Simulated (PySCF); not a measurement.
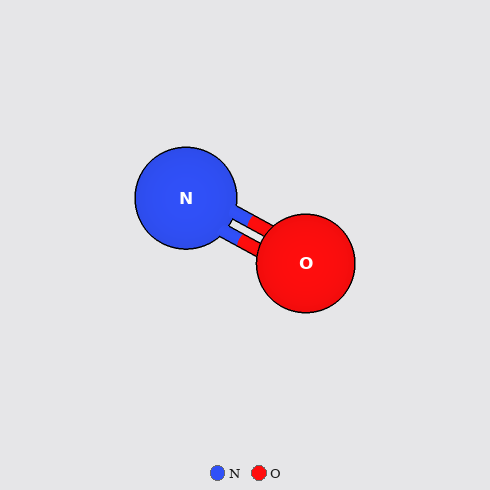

State: neutral, doublet. Computed geometry: PBE0-D3(BJ)/def2-SVP optimisation. No frequency run is at hand to confirm it as a minimum. Level of theory: UKS CAM-B3LYP, IGLO-III on N O, non-relativistic (PySCF 2.14.0).

What is the ⟨S²⟩ of the determinant?

0.753.

Give the isotropic g value at this level.

1.94818.

The run warned: orbitally degenerate or nearly so: second-order g, spin-orbit hyperfine and D do not apply.

The PySCF run behind this (2 atoms in its input) took 2.6 s of wall time on one thread (processor not recorded).
